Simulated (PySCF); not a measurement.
# C4H8 (SMILES C1CCC1) at 5 levels

Wanted: a comparison of 5 runs (r2SCAN/6-31G*, PBE0/def2-SVP, B3LYP/6-311G**, MP2/6-311+G**, CCSD/6-31G) of C4H8. Input form: a Python script.

The calculation is run with PySCF 2.14.0.

### Step 1. The molecule

C4H8 has 12 atoms, charge 0, and is taken as a singlet. As SMILES, `C1CCC1`. The coordinates come from a PBE0-D4/def2-TZVP relaxation.

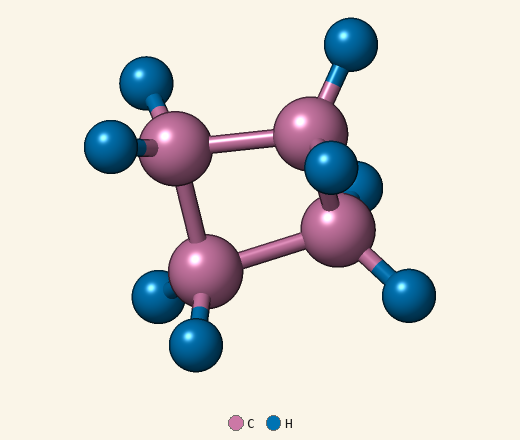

Viewed from a chosen angle; carbon pink, hydrogen blue.

### Step 2. Energy and gradient at r2SCAN/6-31G(d) (spherical functions) (run 1)

Input file calc.py:

```python
from pyscf import gto, dft

molecule = gto.Mole()
molecule.atom = [
    ('C', (-0.915600, 0.295800, -0.476200)),
    ('C', (-0.357100, 0.346000, 0.959200)),
    ('C', (1.013600, -0.070500, 0.391400)),
    ('C', (0.284800, -0.589700, -0.863200)),
    ('H', (-0.858100, 1.274600, -0.958400)),
    ('H', (-1.919500, -0.105500, -0.623800)),
    ('H', (-0.786200, -0.444600, 1.579500)),
    ('H', (-0.423100, 1.289100, 1.504200)),
    ('H', (1.628700, 0.802300, 0.160000)),
    ('H', (1.615300, -0.776700, 0.966000)),
    ('H', (0.041300, -1.650700, -0.769700)),
    ('H', (0.753100, -0.425300, -1.835000)),
]
molecule.basis = '6-31g*'
molecule.verbose = 3
molecule.max_memory = 1860
molecule.build()

mf = dft.RKS(molecule, xc='r2scan')
mf.conv_tol = 1e-10
mf.grids.level = 5
mf.kernel()
if not mf.converged:
    mf = mf.newton().run(mf.mo_coeff, mf.mo_occ)

e_final = mf.e_tot
print('E = %.10f Eh' % e_final)
grad = mf.nuc_grad_method().kernel()
dip = mf.dip_moment()
pop, q = mf.mulliken_pop()
```

On the command line:

```
$ OMP_NUM_THREADS=1 python calc.py
```

The program printed:

```text
converged SCF energy = -157.098397820155
[... 9 lines left out ...]
Dipole moment(X, Y, Z, Debye): -0.00001,  0.00002, -0.00011
[... 85 lines left out ...]
charge of   11H =      0.16419
```

Wall time 48 s (1 thread of Intel Xeon at 2.70GHz, shared host); peak memory 0.74 GiB.

### Step 3. Energy and gradient at PBE0/def2-SVP (run 2)

Input file run.py:

```python
# C1CCC1
from pyscf import gto, dft

molecule = gto.M(
    atom='''
C     -0.915600     0.295800    -0.476200
C     -0.357100     0.346000     0.959200
C      1.013600    -0.070500     0.391400
C      0.284800    -0.589700    -0.863200
H     -0.858100     1.274600    -0.958400
H     -1.919500    -0.105500    -0.623800
H     -0.786200    -0.444600     1.579500
H     -0.423100     1.289100     1.504200
H      1.628700     0.802300     0.160000
H      1.615300    -0.776700     0.966000
H      0.041300    -1.650700    -0.769700
H      0.753100    -0.425300    -1.835000
''',
    verbose=4,
    max_memory=1860,
    charge=0,
    basis='def2-svp',
    spin=0,
)

ks = dft.RKS(molecule, xc='pbe0')
ks.grids.level = 5
ks.conv_tol = 1e-10
ks.kernel()
if not ks.converged:
    ks = ks.newton().run(ks.mo_coeff, ks.mo_occ)

e_final = ks.e_tot
print('Final energy', e_final)
grad = ks.nuc_grad_method().kernel()
ks.analyze()
```

On the command line:

```
$ OMP_NUM_THREADS=1 python run.py
```

The program printed:

```text
PySCF version 2.14.0

[... 100 lines left out ...]
MO #5   energy= -0.862754847695112 occ= 2
[... 12 lines left out ...]
MO #18  energy= 0.0838767788959363 occ= 0
[... 12 lines left out ...]
MO #31  energy= 0.461640301202483  occ= 0
[... 12 lines left out ...]
MO #44  energy= 0.711743951002241  occ= 0
[... 12 lines left out ...]
MO #57  energy= 1.38300215340515   occ= 0
[... 12 lines left out ...]
MO #70  energy= 1.89003559111271   occ= 0
[... 12 lines left out ...]
MO #83  energy= 2.44162438585328   occ= 0
[... 12 lines left out ...]
MO #96  energy= 3.19987356347527   occ= 0
[... 111 lines left out ...]
Dipole moment(X, Y, Z, Debye): -0.00001,  0.00002, -0.00004
```

Run time: 60 s. Hardware: 1 thread of Intel Xeon at 2.70GHz, shared host; peak memory 0.97 GiB.

Run 3 isn't shown in full; the table further down has it.

### Step 4. Energy and gradient at MP2/6-311+G(d,p) (run 4)

Input file calc.py:

```python
import pyscf.grad
from pyscf import gto, mp

system = gto.M(
    atom='''
C     -1.730233     0.558981    -0.899888
C     -0.674821     0.653845     1.812625
C      1.915426    -0.133226     0.739639
C      0.538194    -1.114371    -1.631212
H     -1.621574     2.408645    -1.811114
H     -3.627329    -0.199366    -1.178811
H     -1.485703    -0.840172     2.984822
H     -0.799543     2.436046     2.842526
H      3.077797     1.516127     0.302356
H      3.052475    -1.467750     1.825475
H      0.078046    -3.119371    -1.454522
H      1.423153    -0.803701    -3.467647
''',
    basis='6-311+g**',
    verbose=4,
    unit='bohr',
    max_memory=1860,
)

myscf = system.RHF()
myscf.conv_tol = 1e-10
myscf.kernel()
if not myscf.converged:
    myscf = myscf.newton().run(myscf.mo_coeff, myscf.mo_occ)

pt = mp.MP2(myscf, frozen=4).run()
e_final = pt.e_tot
print('Final energy', e_final)
grad = pt.Gradients().kernel()
myscf.analyze()
```

On the command line:

```
$ OMP_NUM_THREADS=1 python calc.py
```

The program printed:

```text
PySCF version 2.14.0

[... 88 lines left out ...]
DFT Exchange-Correlation Energy =      -23.646058027738803
[... 18 lines left out ...]
MO #17  energy= 0.0805146126443106 occ= 0
[... 16 lines left out ...]
MO #34  energy= 0.327788338114199  occ= 0
[... 16 lines left out ...]
MO #51  energy= 0.674560527429488  occ= 0
[... 16 lines left out ...]
MO #68  energy= 1.17564794230755   occ= 0
[... 16 lines left out ...]
MO #85  energy= 1.95437218865881   occ= 0
[... 16 lines left out ...]
MO #102 energy= 2.6656942954871    occ= 0
[... 16 lines left out ...]
MO #119 energy= 3.20660128606373   occ= 0
[... 16 lines left out ...]
MO #136 energy= 25.109909680357    occ= 0
[... 151 lines left out ...]
Dipole moment(X, Y, Z, Debye): -0.00002,  0.00004, -0.00010
```

Wall time 1.9 min (1 thread of Intel Xeon at 2.70GHz, shared host); peak memory 1.9 GiB.

### Step 5. A single-point energy at CCSD/6-31G (run 5)

Input file run.py:

```python
# C1CCC1
from pyscf import gto, cc

molecule = gto.Mole()
molecule.atom = '''
C       -0.915600       0.295800      -0.476200
C       -0.357100       0.346000       0.959200
C        1.013600      -0.070500       0.391400
C        0.284800      -0.589700      -0.863200
H       -0.858100       1.274600      -0.958400
H       -1.919500      -0.105500      -0.623800
H       -0.786200      -0.444600       1.579500
H       -0.423100       1.289100       1.504200
H        1.628700       0.802300       0.160000
H        1.615300      -0.776700       0.966000
H        0.041300      -1.650700      -0.769700
H        0.753100      -0.425300      -1.835000
'''
molecule.basis = '6-31g'
molecule.charge = 0
molecule.verbose = 3
molecule.max_memory = 1860
molecule.build()

calc0 = molecule.RHF()
calc0.conv_tol = 1e-10
calc0.kernel()
if not calc0.converged:
    calc0 = calc0.newton().run(calc0.mo_coeff, calc0.mo_occ)

mycc = cc.CCSD(calc0, frozen=4)
mycc.kernel()
e_tot = mycc.e_tot
print(f'total energy: {e_tot:.8f} hartree')
calc0.analyze()
```

On the command line:

```
$ OMP_NUM_THREADS=1 python run.py
```

The program printed:

```text
converged SCF energy = -156.029714552733
E(CCSD) = -156.438804521319  E_corr = -0.4090899685858099
total energy: -156.43880452 hartree
**** MO energy ****
MO #1   energy= -11.2180601533817  occ= 2
MO #2   energy= -11.2175288237953  occ= 2
MO #3   energy= -11.2175259893178  occ= 2
MO #4   energy= -11.2169852609274  occ= 2
MO #5   energy= -1.13449222011345  occ= 2
MO #6   energy= -0.895629890503245 occ= 2
MO #7   energy= -0.895624905732249 occ= 2
MO #8   energy= -0.748870189885454 occ= 2
MO #9   energy= -0.650848736223868 occ= 2
MO #10  energy= -0.642622267605244 occ= 2
MO #11  energy= -0.533377546269863 occ= 2
MO #12  energy= -0.533367955049497 occ= 2
MO #13  energy= -0.484765372851291 occ= 2
MO #14  energy= -0.444708889485021 occ= 2
MO #15  energy= -0.435001016807631 occ= 2
MO #16  energy= -0.434999076196982 occ= 2
MO #17  energy= 0.23373939531116   occ= 0
MO #18  energy= 0.245579610989542  occ= 0
MO #19  energy= 0.286159556590056  occ= 0
MO #20  energy= 0.286161657077171  occ= 0
MO #21  energy= 0.329781990480742  occ= 0
MO #22  energy= 0.34720635238389   occ= 0
MO #23  energy= 0.347213477593294  occ= 0
MO #24  energy= 0.36330248265904   occ= 0
MO #25  energy= 0.363305970819131  occ= 0
MO #26  energy= 0.386452215552169  occ= 0
MO #27  energy= 0.426359075434909  occ= 0
MO #28  energy= 0.497317925957536  occ= 0
MO #29  energy= 0.746796544638921  occ= 0
MO #30  energy= 0.768248328487143  occ= 0
MO #31  energy= 0.783829764290003  occ= 0
MO #32  energy= 0.783839589850192  occ= 0
MO #33  energy= 0.787901642465384  occ= 0
MO #34  energy= 0.90312216154326   occ= 0
MO #35  energy= 0.903125461315939  occ= 0
MO #36  energy= 0.99618004675754   occ= 0
MO #37  energy= 1.01814789416544   occ= 0
MO #38  energy= 1.06048350003862   occ= 0
MO #39  energy= 1.06226310827712   occ= 0
MO #40  energy= 1.06228023815023   occ= 0
MO #41  energy= 1.19231804032885   occ= 0
MO #42  energy= 1.21046007436616   occ= 0
MO #43  energy= 1.21047454972763   occ= 0
MO #44  energy= 1.22372232103506   occ= 0
MO #45  energy= 1.24098374583729   occ= 0
MO #46  energy= 1.26150453302575   occ= 0
MO #47  energy= 1.26152003676586   occ= 0
MO #48  energy= 1.3116650953359    occ= 0
MO #49  energy= 1.51182693309822   occ= 0
MO #50  energy= 1.61983542039138   occ= 0
MO #51  energy= 1.61984129802141   occ= 0
MO #52  energy= 2.01079600180006   occ= 0
 ** Mulliken atomic charges  **
charge of    0C =     -0.17819
charge of    1C =     -0.17817
charge of    2C =     -0.17818
charge of    3C =     -0.17819
charge of    4H =      0.09018
charge of    5H =      0.08802
charge of    6H =      0.09017
charge of    7H =      0.08799
charge of    8H =      0.09021
charge of    9H =      0.08797
charge of   10H =      0.09020
charge of   11H =      0.08800
Dipole moment(X, Y, Z, Debye): -0.00001,  0.00004, -0.00007
```

Wall time 5.1 s (1 thread of Intel Xeon at 2.70GHz, shared host); peak memory 0.18 GiB.

### Step 6. Overview of the runs

| run | level | integration grid | frozen core orbitals | task | energy (Eh) | dipole moment (D) of the reference | HOMO energy (eV) | LUMO energy (eV) | wall time |
| --- | --- | --- | --- | --- | --- | --- | --- | --- | --- |
| 1 | r2SCAN/6-31G* (spherical functions) | 5 | – | gradient | -157.098398 | 0.00 | -7.30 | 2.55 | 48 s |
| 2 | PBE0/def2-SVP | 5 | – | gradient | -156.905542 | 0.00 | -8.60 | 1.97 | 60 s |
| 3 | B3LYP/6-311G** | 5 | – | gradient | -157.256177 | 0.00 | -8.36 | 1.21 | 82 s |
| 4 | MP2/6-311+G** | – | 4 | gradient | -156.736600 | 0.00 | -11.86 | 2.19 | 1.9 min |
| 5 | CCSD/6-31G | – | 4 | energy | -156.438805 | 0.00 | -11.84 | 6.36 | 5.1 s |

### Step 7. What came out

| quantity | value |
| --- | --- |
| run 5: total energy | -156.43880 Eh |
| run 5: dipole moment (Hartree–Fock density) | 0.00 D |
| run 5: HOMO energy (Hartree–Fock orbitals) | -11.84 eV |
| run 5: LUMO energy (Hartree–Fock orbitals) | 6.36 eV |
| run 5: HOMO–LUMO gap (Hartree–Fock orbitals) | 18.20 eV |
| run 5: correlation energy (4 core orbitals frozen) | -409.1 mEh |
| run 5: T1 diagnostic | 0.005 |

**Reading.** Among the runs that give it from their own density at one geometry, the HOMO–LUMO gap runs from 9.57 eV (B3LYP/6-311G**) to 10.58 eV (PBE0/def2-SVP). Basis or surroundings differ between these two runs. Totals of different functionals can't be ranked against each other. All runs together took 5.2 min, the longest 1.9 min.
